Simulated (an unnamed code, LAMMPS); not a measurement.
# Liquid 68TiO2-32SiO2 (mol %) at 3000 K (93 atoms): cost and accuracy of settings, part 2 of 3

Aim: see how far forces, energy, pressure and gap of liquid 68TiO2-32SiO2 (mol %) at 3000 K (93 atoms) move when the settings change, and what each change costs. A setting counts as converged where the r.m.s. difference of forces stays under 1 % of the r.m.s. force.

unnamed code; Kohn-Sham DFT, PBE, PAW (set soft_2), plane waves.

The cell: 21 Ti, 10 Si and 62 O. The network of bonds at the start is that of the classical potential that made the cell. The main run has no spin polarisation. Only the Γ point is sampled in the main run, in a cell whose shortest periodic width is 11 Å.

So far. Step 3 (Plane-wave single point): The r.m.s. force component of 3.0 eV/Å and the pressure of 6.5 GPa set the scale for the differences below.

**4. Functional HSE06**

HSE06 mixes in a quarter of exact exchange at short range, which counters self-interaction, at a higher cost.

This step: Kohn-Sham DFT, HSE06, PAW (set soft_2), plane waves (unnamed code).

input.yaml

```yaml
crystal:
  lattice:
    - [10.723, 0.0, 0.0]
    - [0.0, 10.723, 0.0]
    - [0.0, 0.0, 10.723]
  atoms:
    [... the 93 atom lines of step 3 ...]
kpoints:
  mp_grid: { grid: [1, 1, 1] }
hamiltonian:
  xc: hse06
scf:
  occupations: { method: fixed }
output:
  forces: true
  stress: true
  populations: true
  dos:
    method: { smearing: { sigma: 0.15 } }
    de: 0.1
    projected: { site_lists: { O: [O], Si: [Si], Ti: [Ti] } }
  eigenvalues: true
```

Launch:

```console
$ dft run input.yaml --threads 4 --pin off --max-ram 8192MiB --backend cpu --events-out ev --progress --plain --runs-dir out
```

Numbers of over 12 decimals in the logs are rounded to 6 here.

What it wrote:

```text
Warning: output.stress: scf.convergence.dr2_threshold = 1e-7 eV (the SCF's general default) is looser than the 1.6e-9 eV advised for a printed stress (1e-10 eV for each atom of the cell: 93, of which 16 are counted). What an SCF threshold leaves in a stress goes as its square root, and in the free energy as the threshold itself, and one threshold admits the most on a small cell: [...]
Warning: output.stress: scf.exx.energy_threshold = 1e-6 eV is looser than the 1.6e-7 eV advised for a stress under a hybrid functional (1e-8 eV for each atom of the cell: 93, of which 16 are counted). Every SCF of the exchange loop can meet its threshold on dr2 while the loop round them stops early: [...]
exact exchange: scf.exx.singularity resolves to wigner_seitz, which cuts the screened interaction at the faces of the exchange supercell's Wigner-Seitz cell, so that each pair interacts once, at the shortest of its separations (the periodic images that this leaves out come, [...]
[...]
davidson cushion auto → on  (no smearing: the cushion is to keep the highest requested band from converging to the state above it; pin scf.eigensolver.cushion to override)
Crystal: 93 atoms, lattice volume = 1232.960 Å³
Basis set: ecut = 420 eV, 24111 PW (Γ), exchange–correlation on 144×144×144 points (8 copies of the dense FFT grid, shifted against one another)
Bands: 425, of which v1, the nominal top of the filled ones, is band 332 counted from 1 (331 counted from 0)
Symmetry: 1 space group operations
[...]
k-points: 1
[...]
SCF iter   1: F=—  HF=-94109.267849 eV  |F-HF|=—  |Δ(HF+E_count)|=         —  Δρ=6.82e-3  dr2=9.41e-1  ethr=1.77e-3  ⟨swp⟩=7.0  Hψ=1881  notcnv=0
[...]
SCF iter  12: F=—  HF=-94109.162774 eV  |F-HF|=—  |Δ(HF+E_count)|=   1.05e-5  Δρ=6.43e-5  dr2=5.94e-5  ethr=2.73e-8  ⟨swp⟩=4.0  Hψ=991  notcnv=0
SCF iter  13: F=-94109.162763 eV  HF=-94109.162770 eV  |F-HF|=7.15e-6  |Δ(HF+E_count)|=   4.10e-6  Δρ=3.35e-5  dr2=1.01e-5  ethr=8.94e-9  ⟨swp⟩=4.0  Hψ=953  notcnv=0
SCF 1 stopped early in 13 iterations: F = -94109.162763 eV  dr2 = 1.01e-5
[...]
Exchange kernel: α = 0.2500, screened, ω = 0.2079 Å⁻¹, Wigner–Seitz truncation, v(0) = 937.6263 eV·Å³, q-mesh 1×1×1, nearest image of the exchange supercell L = 10.72 Å, pair-density grid 54×54×54, without the augmentation charges, whose exchange is taken in its separable form (sized by the pseudopotential files, [...]
Frozen-core exchange: fock
SCF iter   1: F=—  HF=-94095.627661 eV  |F-HF|=—  |Δ(HF+E_count)|=         —  Δρ=3.02e-2  dr2=1.78e1  ethr=1.51e-8  ⟨swp⟩=10.0  Hψ=3307  notcnv=0
[...]
SCF iter  11: F=—  HF=-94092.024356 eV  |F-HF|=—  |Δ(HF+E_count)|=   4.89e-4  Δρ=1.11e-4  dr2=2.62e-4  ethr=1.51e-8  ⟨swp⟩=4.0  Hψ=1454  notcnv=0
SCF iter  12: F=-94092.024310 eV  HF=-94092.024320 eV  |F-HF|=9.82e-6  |Δ(HF+E_count)|=   3.65e-5  Δρ=3.53e-5  dr2=7.56e-5  ethr=1.51e-8  ⟨swp⟩=4.0  Hψ=1038  notcnv=0
SCF 2 stopped early in 12 iterations: F = -94092.024310 eV  dr2 = 7.56e-5
  Residual-converged pass: ⟨swp⟩=4.0  Hψ=1177  notcnv=0  max |occ|·‖R‖ = 6.4e-6 eV (tolerance 6.7e-6 eV)  dr2=7.55e-5  dr2_onsite=1.40e-6  max |Δocc| = 0.0e0
hybrid outer 1: dexx = +5.624e-1 eV, tail = 9.62e-4 eV
[...]
Frozen-core exchange: fock
SCF iter   1: F=—  HF=-94092.010076 eV  |F-HF|=—  |Δ(HF+E_count)|=         —  Δρ=9.00e-5  dr2=8.77e-5  ethr=7.25e-7  ⟨swp⟩=4.0  Hψ=1043  notcnv=0
[...]
SCF iter   8: F=—  HF=-94092.010091 eV  |F-HF|=—  |Δ(HF+E_count)|=   3.69e-8  Δρ=9.78e-7  dr2=1.30e-8  ethr=7.46e-12  ⟨swp⟩=4.0  Hψ=1140  notcnv=0
SCF iter   9: F=-94092.010091 eV  HF=-94092.010091 eV  |F-HF|=1.41e-9  |Δ(HF+E_count)|=   2.33e-9  Δρ=4.65e-7  dr2=2.71e-9  ethr=1.21e-11 (applied; sched 1.84e-12)  ⟨swp⟩=2.0  Hψ=935  notcnv=0
SCF 3 converged in 9 iterations: F = -94092.010091 eV  dr2 = 2.71e-9
[...]
hybrid outer 2: dexx = +2.846e-5 eV, tail = 2.35e-7 eV, Δε = 3.71e-3 eV (about 6.12e-5 eV left of the loop's levels), ΔF = 1.59e-2 eV/Å (tail 1.66e-3)
[...]
Frozen-core exchange: fock
SCF iter   1: F=—  HF=-94092.010090 eV  |F-HF|=—  |Δ(HF+E_count)|=         —  Δρ=2.16e-6  dr2=6.73e-8  ethr=1.77e-10  ⟨swp⟩=9.0  Hψ=1223  notcnv=0
[...]
SCF iter   3: F=-94092.010090 eV  HF=-94092.010090 eV  |F-HF|=2.91e-9  |Δ(HF+E_count)|=   3.94e-9  Δρ=5.45e-7  dr2=5.85e-9  ethr=1.21e-11 (applied; sched 3.20e-12)  ⟨swp⟩=2.0  Hψ=935  notcnv=0
SCF 4 converged in 3 iterations: F = -94092.010090 eV  dr2 = 5.85e-9
[...]
hybrid SCF converged: 3 outer / 24 inner (+13 warm-up), last move |dexx| = 1.19e-8 eV, tail = 1.25e-8 eV
Stability not checked: this state was not tested for a lower state beside it, because the functional holds exact exchange (a hybrid, or Hartree-Fock), whose exchange loop this test does not read (fock_operator; see scf.lower_state_search)
Free energy (F): -94092.010090 eV
Frozen-core exchange: fock
[...]
Internal energy: -94092.010090 eV  (E = F + TS)
E sigma→0 (E₀):  -94092.010090 eV
Fermi energy:    4.832499 eV
[...]
Σ components = -94092.010090   (vs F -94092.010090, Δ=0.00e0)
--- Forces (eV/Å), atoms counted from 1 ---
  atom   1  Ti     0.82380079    -4.36286517    -6.65707314
  atom   2  Ti     0.56156052     0.35318245    -0.48826538
  atom   3  Ti     3.26047435    -0.25480843    -0.99602079
  atom   4  Ti     2.05742783    -1.36496169    -1.98944552
[...]
atom  93  O      0.00178081    -1.45805684    -5.84253996
  max |Σ_I F_I| component: 2.20e-4 eV/Å
--- Stress (GPa, compression-positive) ---
        0.562434      -0.961547      -0.064951
       -0.961549      -2.340105       4.418254
       -0.064952       4.418256       3.880832
  P = ⅓ Tr σ = 0.7011 GPa (7.011 kbar)
--- Band table (eV) ---
[...]
--- Löwdin populations: 93 sites ---
  site symbol       q [e]
     0     Ti     10.5229
     1     Ti     10.4347
     2     Ti     10.4996
[...]
92      O      6.8241
  spilling = 0.006751 (of n_electrons = 664.000000)
```

Wall time 8 min (4 threads of Arm Neoverse V2, shared host); peak memory 4.4 GiB.

The program notes that the exchange threshold is loose for the stress and the SCF threshold is loose for the stress.

Forces differ from the reference by 252 meV/Å r.m.s., 8.5 % of their size; the pressure by -5.8 GPa and the gap by +1.3 eV. It took 8 min and 37 cycles; the reference's time can't be set against it, since the two runs asked for unlike analyses.

Read from the output:

```yaml
free_energy: -94092.0101 eV
free_energy_per_atom: -1011.7420 eV/atom
scf_cycles: 37
pressure: 0.7011 GPa
r_m_s_force_component: 2.972 eV/Å
longest_force: 16.04 eV/Å
fermi_energy: 4.832 eV
spacing_of_highest_filled_and_lowest_empty_level: 2.025 eV
spilling_of_the_projection: 0.006751
```

Length of the force by element and coordination:

| element | coordination | atoms | mean length of the force (eV/Å) | spread | least | most |
| --- | --- | --- | --- | --- | --- | --- |
| O | all | 62 | 3.33 | 2.88 | 0.684 | 13.6 |
| O | 2 | 51 | 3.52 | 3.11 | 0.684 | 13.6 |
| O | 3 | 11 | 2.43 | 0.948 | 0.797 | 3.89 |
| Si | all | 10 | 8.04 | 3.67 | 3.60 | 16.0 |
| Ti | all | 21 | 4.36 | 1.96 | 0.824 | 8.00 |
| Ti | 4 | 10 | 4.67 | 2.22 | 1.22 | 8.00 |
| Ti | 5 | 11 | 4.08 | 1.64 | 0.824 | 6.81 |

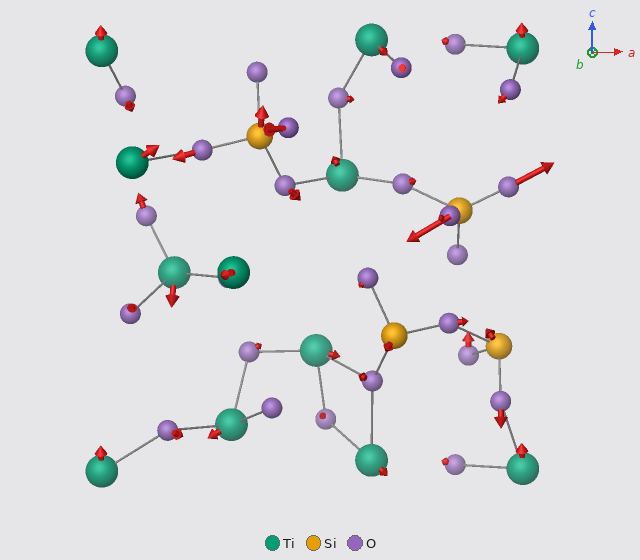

Forces as arrows; the longest in the cell is 16.0 eV/Å. Drawn is a slice 4 Å thick, seen along the normal of the ac plane.

Löwdin charges by element and coordination (they lack the spilled electrons, 0.048 e an atom on average):

| element | coordination | atoms | mean charge (e) | spread | least | most |
| --- | --- | --- | --- | --- | --- | --- |
| O | all | 62 | -0.733 | 0.0858 | -0.884 | -0.444 |
| O | 2 | 51 | -0.730 | 0.0896 | -0.884 | -0.444 |
| O | 3 | 11 | -0.745 | 0.0643 | -0.816 | -0.585 |
| Si | all | 10 | 1.75 | 0.0337 | 1.71 | 1.84 |
| Ti | all | 21 | 1.54 | 0.0547 | 1.44 | 1.63 |
| Ti | 4 | 10 | 1.53 | 0.0479 | 1.44 | 1.61 |
| Ti | 5 | 11 | 1.56 | 0.0558 | 1.47 | 1.63 |

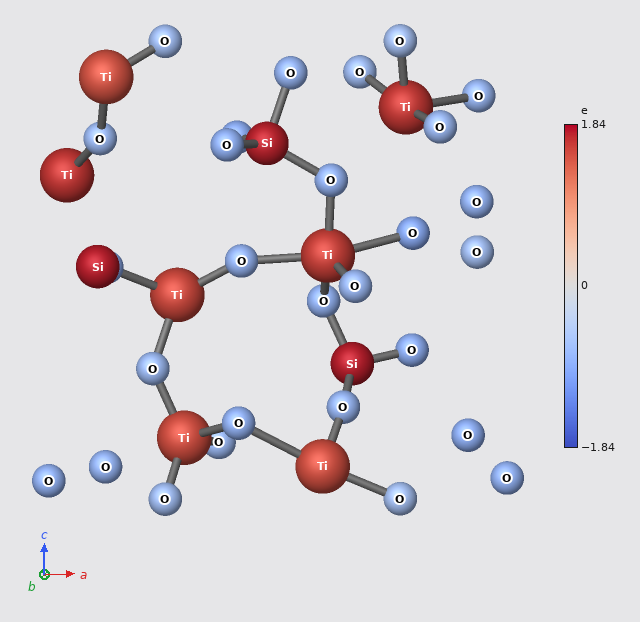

Atoms coloured by Löwdin charge. Drawn is a slice 4 Å thick, seen along the normal of the ac plane. Bonds to atoms that aren't drawn are left out.

States in the cell by windows of 1 eV, zero at the Fermi level; the larger projections on atomic orbitals stand beside the total:

| from (eV) | to (eV) | total | O p | Ti d |
| --- | --- | --- | --- | --- |
| -14 | -12 | 0.0 | 0.0 | 0.0 |
| -12 | -11 | 1.3 | 1.0 | 0.0 |
| -11 | -10 | 0.7 | 0.5 | 0.0 |
| -10 | -9 | 4.0 | 2.7 | 0.1 |
| -9 | -8 | 5.7 | 3.9 | 0.3 |
| -8 | -7 | 13.4 | 9.5 | 1.3 |
| -7 | -6 | 37.7 | 27.9 | 5.2 |
| -6 | -5 | 53.5 | 40.4 | 8.6 |
| -5 | -4 | 69.6 | 55.4 | 10.2 |
| -4 | -3 | 62.4 | 53.0 | 6.3 |
| -3 | -2 | 59.2 | 52.4 | 4.5 |
| -2 | -1 | 50.3 | 46.0 | 2.7 |
| -1 | 0 | 12.8 | 11.8 | 0.6 |
| 0 | 1 | 1.4 | 1.2 | 0.1 |
| 1 | 2 | 0.8 | 0.1 | 0.8 |
| 2 | 3 | 28.2 | 2.7 | 24.3 |
| 3 | 4 | 39.8 | 5.0 | 31.8 |
| 4 | 5 | 51.7 | 8.1 | 38.7 |

With fixed occupations the program's Fermi level is the highest filled level; weight inside the gap is the broadening of levels at its edges.

Between -26 and -14 eV lie 124 more states.

The stored curve holds about 496 of the 664 electrons; the rest, give or take the few that broadening carries across the Fermi level, lie in deeper levels below its range.

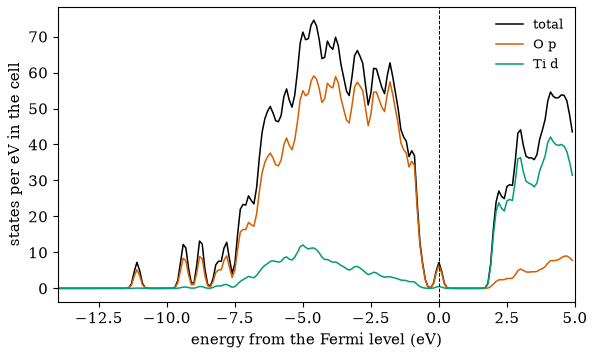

Total and projected density of states, with the broadening of the input.

The levels nearest the highest filled one (over half full), pooled over k-points and spins:

| level less the highest filled one (eV) | occupation |
| --- | --- |
| -0.932 | 2 |
| -0.929 | 2 |
| -0.913 | 2 |
| -0.846 | 2 |
| -0.663 | 2 |
| 0 | 2 |
| 2.02 | 0 |
| 2.06 | 0 |
| 2.18 | 0 |
| 2.24 | 0 |
| 2.27 | 0 |
| 2.39 | 0 |

**5. Cutoff 600 eV**

The basis is enlarged, to see how much basis error the reference still holds. It goes from 420 to 600 eV.

This step: Kohn-Sham DFT, PBE, PAW (set soft_2), plane waves (unnamed code).

input.yaml, the sections that differ from step 4:

```yaml
hamiltonian:
  xc: pbe
output:
  forces: true
  stress: true
  populations: true
  dos:
    method: { smearing: { sigma: 0.1 } }
    de: 0.1
    projected: { site_lists: { O: [O], Si: [Si], Ti: [Ti] } }
  eigenvalues: true
basis:
  ecutwfc: "600 eV"
# crystal, kpoints, scf: as in step 4
```

What it wrote:

```text
[...]
Crystal: 93 atoms, lattice volume = 1232.960 Å³
Basis set: ecut = 600 eV, 41155 PW (Γ), exchange–correlation on 180×180×180 points (8 copies of the dense FFT grid, shifted against one another)
Bands: 425, of which v1, the nominal top of the filled ones, is band 332 counted from 1 (331 counted from 0)
Symmetry: 1 space group operations
[...]
k-points: 1
[...]
SCF iter   1: F=—  HF=-94109.626724 eV  |F-HF|=—  |Δ(HF+E_count)|=         —  Δρ=6.90e-3  dr2=9.49e-1  ethr=1.77e-3  ⟨swp⟩=4.0  Hψ=1418  notcnv=0  defer=90
[...]
SCF iter  15: F=—  HF=-94109.465131 eV  |F-HF|=—  |Δ(HF+E_count)|=   1.38e-7  Δρ=2.67e-6  dr2=1.13e-7  ethr=5.40e-11  ⟨swp⟩=2.0  Hψ=668  notcnv=0  defer=84
SCF iter  16: F=-94109.465131 eV  HF=-94109.465131 eV  |F-HF|=7.81e-9  |Δ(HF+E_count)|=   4.15e-8  Δρ=1.32e-6  dr2=2.64e-8  ethr=1.51e-11  ⟨swp⟩=10.0  Hψ=2002  notcnv=0
SCF 1 converged in 16 iterations: F = -94109.465131 eV  dr2 = 2.64e-8
[...]
SCF converged after 16 iterations
Free energy (F): -94109.465131 eV
[...]
Internal energy: -94109.465131 eV  (E = F + TS)
E sigma→0 (E₀):  -94109.465131 eV
Fermi energy:    5.709740 eV
[...]
Σ components = -94109.465131   (vs F -94109.465131, Δ=0.00e0)
--- Forces (eV/Å), atoms counted from 1 ---
  atom   1  Ti     0.68639975    -3.78999934    -6.77513482
  atom   2  Ti     0.43744582     0.42522895    -0.51668426
  atom   3  Ti     2.92833693     0.05423586    -1.15068106
  atom   4  Ti     1.87862843    -0.96064294    -1.43781133
[...]
atom  93  O     -0.03330685    -1.88758946    -5.99365362
  max |Σ_I F_I| component: 4.04e-5 eV/Å
--- Stress (GPa, compression-positive) ---
        5.923729      -1.230889       0.405440
       -1.230891       3.711194       4.149671
        0.405438       4.149673       9.744971
  P = ⅓ Tr σ = 6.4600 GPa (64.600 kbar)
--- Band table (eV) ---
[...]
--- Löwdin populations: 93 sites ---
  site symbol       q [e]
     0     Ti     10.6907
     1     Ti     10.6183
     2     Ti     10.6787
[...]
92      O      6.7640
  spilling = 0.006241 (of n_electrons = 664.000000)
```

Elapsed: 42 s, on 4 threads; peak memory 2.7 GiB.

Forces differ from the reference by 2.6 meV/Å r.m.s., 0.088 % of their size, well within a tolerance of 1 %; the energy by -4.2 meV/atom. It took 42 s and 16 cycles; the reference's time can't be set against it, since the two runs asked for unlike analyses.

**6. Functional PBEsol**

PBEsol restores the gradient expansion of exchange for slowly varying densities and usually gives shorter bonds in solids than PBE.

This step: Kohn-Sham DFT, PBEsol, PAW (set soft_2), plane waves (unnamed code).

input.yaml, the sections that differ from step 5:

```yaml
hamiltonian:
  xc: pbesol
output:
  forces: true
  stress: true
  populations: true
  dos:
    method: { smearing: { sigma: 0.08 } }
    de: 0.1
    projected: { site_lists: { O: [O], Si: [Si], Ti: [Ti] } }
  eigenvalues: true
# crystal, kpoints, scf: as in step 5
# basis: removed
```

What it wrote:

```text
[...]
Crystal: 93 atoms, lattice volume = 1232.960 Å³
Basis set: ecut = 420 eV, 24111 PW (Γ), exchange–correlation on 144×144×144 points (8 copies of the dense FFT grid, shifted against one another)
Bands: 425, of which v1, the nominal top of the filled ones, is band 332 counted from 1 (331 counted from 0)
Symmetry: 1 space group operations
[...]
k-points: 1
[...]
SCF iter   1: F=—  HF=-93015.977082 eV  |F-HF|=—  |Δ(HF+E_count)|=         —  Δρ=1.57e-2  dr2=3.04e0  ethr=1.77e-3  ⟨swp⟩=5.0  Hψ=1420  notcnv=0  defer=91
[...]
SCF iter  15: F=—  HF=-93015.345350 eV  |F-HF|=—  |Δ(HF+E_count)|=   2.04e-7  Δρ=3.02e-6  dr2=1.47e-7  ethr=8.26e-11  ⟨swp⟩=2.0  Hψ=644  notcnv=0  defer=85
SCF iter  16: F=-93015.345351 eV  HF=-93015.345351 eV  |F-HF|=3.51e-9  |Δ(HF+E_count)|=   1.31e-7  Δρ=2.35e-6  dr2=8.89e-8  ethr=1.51e-11  ⟨swp⟩=11.0  Hψ=2002  notcnv=0
SCF 1 converged in 16 iterations: F = -93015.345351 eV  dr2 = 8.89e-8
[...]
SCF converged after 16 iterations
Free energy (F): -93015.345351 eV
[...]
Internal energy: -93015.345351 eV  (E = F + TS)
E sigma→0 (E₀):  -93015.345351 eV
Fermi energy:    5.583100 eV
[...]
Σ components = -93015.345351   (vs F -93015.345351, Δ=0.00e0)
--- Forces (eV/Å), atoms counted from 1 ---
  atom   1  Ti     0.68415332    -3.79085240    -6.69933470
  atom   2  Ti     0.44450572     0.39828605    -0.49084834
  atom   3  Ti     2.86214866     0.04163474    -1.18369215
  atom   4  Ti     1.81798238    -0.98155956    -1.45203038
[...]
atom  93  O      0.04565667    -1.72812850    -6.02738521
  max |Σ_I F_I| component: 1.48e-4 eV/Å
--- Stress (GPa, compression-positive) ---
        1.959152      -1.106617       0.399241
       -1.106618      -0.426847       4.183029
        0.399240       4.183030       5.512007
  P = ⅓ Tr σ = 2.3481 GPa (23.481 kbar)
--- Band table (eV) ---
[...]
--- Löwdin populations: 93 sites ---
  site symbol       q [e]
     0     Ti     10.7139
     1     Ti     10.6413
     2     Ti     10.7013
[...]
92      O      6.7506
  spilling = 0.006386 (of n_electrons = 664.000000)
```

The job ended after 26 s (4 threads; peak memory 1.7 GiB; 98 s of CPU time).

Forces differ from the reference by 84 meV/Å r.m.s., 2.8 % of their size; the pressure by -4.1 GPa and the gap by +0.024 eV.

**7. K-mesh 2×2×2**

A denser mesh tests the sampling of the Brillouin zone.

This step: Kohn-Sham DFT, PBE, PAW (set soft_2), plane waves (unnamed code).

input.yaml, the sections that differ from step 6:

```yaml
kpoints:
  mp_grid: { grid: [2, 2, 2] }
hamiltonian:
  xc: pbe
output:
  forces: true
  stress: true
  populations: true
  dos:
    method: { smearing: { sigma: 0.15 } }
    de: 0.1
    projected: { site_lists: { O: [O], Si: [Si], Ti: [Ti] } }
  eigenvalues: true
# crystal, scf: as in step 6
```

What it wrote:

```text
[...]
Crystal: 93 atoms, lattice volume = 1232.960 Å³
Basis set: ecut = 420 eV, 24111 PW (Γ), exchange–correlation on 144×144×144 points (8 copies of the dense FFT grid, shifted against one another)
Bands: 425, of which v1, the nominal top of the filled ones, is band 332 counted from 1 (331 counted from 0)
Symmetry: 1 space group operations
[...]
k-points: 8
[...]
SCF iter   1: F=—  HF=-94109.248269 eV  |F-HF|=—  |Δ(HF+E_count)|=         —  Δρ=6.79e-3  dr2=9.32e-1  ethr=1.77e-3  ⟨swp⟩=4.0  Hψ=11346  notcnv=0  defer=719
[...]
SCF iter  15: F=—  HF=-94109.096481 eV  |F-HF|=—  |Δ(HF+E_count)|=   1.41e-7  Δρ=2.66e-6  dr2=1.13e-7  ethr=5.36e-11  ⟨swp⟩=2.0  Hψ=5326  notcnv=0  defer=689
SCF iter  16: F=-94109.096481 eV  HF=-94109.096481 eV  |F-HF|=8.21e-9  |Δ(HF+E_count)|=   4.62e-8  Δρ=1.30e-6  dr2=2.61e-8  ethr=1.51e-11  ⟨swp⟩=10.9  Hψ=15430  notcnv=0
SCF 1 converged in 16 iterations: F = -94109.096481 eV  dr2 = 2.61e-8
[...]
SCF converged after 16 iterations
Free energy (F): -94109.096481 eV
[...]
Internal energy: -94109.096481 eV  (E = F + TS)
E sigma→0 (E₀):  -94109.096481 eV
Fermi energy:    5.723177 eV
[...]
Σ components = -94109.096481   (vs F -94109.096481, Δ=0.00e0)
--- Forces (eV/Å), atoms counted from 1 ---
  atom   1  Ti     0.70872090    -3.77395876    -6.79274344
  atom   2  Ti     0.44240032     0.40867664    -0.51847166
  atom   3  Ti     2.95371630     0.06994999    -1.12778236
  atom   4  Ti     1.87115615    -0.94875255    -1.43029513
[...]
atom  93  O     -0.02397158    -1.89209894    -6.02029677
  max |Σ_I F_I| component: 1.81e-5 eV/Å
--- Stress (GPa, compression-positive) ---
        5.916615      -1.228089       0.405773
       -1.228091       3.703953       4.145755
        0.405771       4.145757       9.766791
  P = ⅓ Tr σ = 6.4625 GPa (64.625 kbar)
--- Band table (eV; the first three rows and the last of 8) ---
[...]
--- Löwdin populations: 93 sites ---
  site symbol       q [e]
     0     Ti     10.6907
     1     Ti     10.6186
     2     Ti     10.6767
[...]
92      O      6.7641
  spilling = 0.006211 (of n_electrons = 664.000000)
```

Run time: 3.9 min. Hardware: 4 threads; peak memory 6 GiB; 15 min of CPU time.

The program notes that it cut back its work space to fit the memory limit.

Forces differ from the reference by 9.6 meV/Å r.m.s., 0.32 % of their size, within a tolerance of 1 %; the energy by -0.25 meV/atom and the gap by -0.016 eV. It took 3.9 min and 16 cycles; the reference's time can't be set against it, since the two runs asked for unlike analyses.

**8. What each setting buys**

Each row is set against the plane-wave reference (Kohn-Sham DFT, PBE, PAW (set soft_2), plane waves; r.m.s. force component 2.97 eV/Å). Energies are set beside the reference only for runs with its functional, potentials and electron count. The program adds a Pulay correction for the finite basis to its stress, so pressure follows the cutoff otherwise than in a code without one. Times are for 4 threads of Arm Neoverse V2, shared host. The reference's time includes grids, which some other runs skip.

| run | Δ force, r.m.s. (meV/Å) | share of r.m.s. force (%) | Δ energy (meV/atom) | Δ pressure (GPa) | Δ gap (eV) | cycles | time | host memory (GiB) |
| --- | --- | --- | --- | --- | --- | --- | --- | --- |
| reference | - | - | - | - | - | 16 | 28 s | 1.7 |
| functional HSE06 | 252 | 8.46 | - | -5.76 | 1.31 | 37 | 8 min | 4.4 |
| cutoff 600 eV | 2.62 | 0.088 | -4.22 | -0.006 | 1.0e-4 | 16 | 42 s | 2.7 |
| functional PBEsol | 83.8 | 2.82 | - | -4.12 | 0.0242 | 16 | 26 s | 1.7 |
| k-mesh 2×2×2 | 9.63 | 0.324 | -0.252 | -0.0035 | -0.0164 | 16 | 3.9 min | 6.0 |

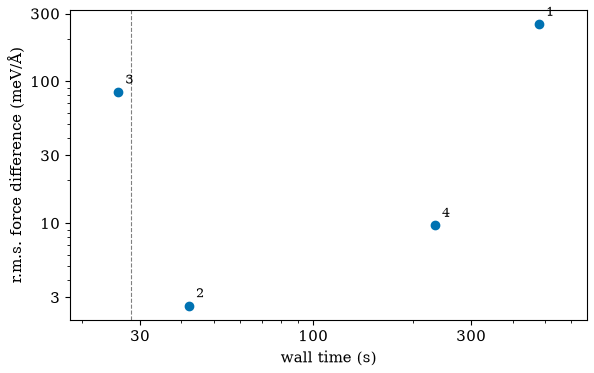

Force difference from the reference against wall time; the dashed line marks the reference's time. Points: 1 functional HSE06; 2 cutoff 600 eV; 3 functional PBEsol; 4 k-mesh 2×2×2.

(Continued in part 3 of 3.)

[Logs are printed without paths, hosts, clocks, repeated set-up lines and the standing remarks that a program may print on its own settings, such as how far it seeks lower states.]

[Hosts, paths, dates, database ids (printed as entryN), source tags and the programs' standing remarks are cut or masked in the printed files.]
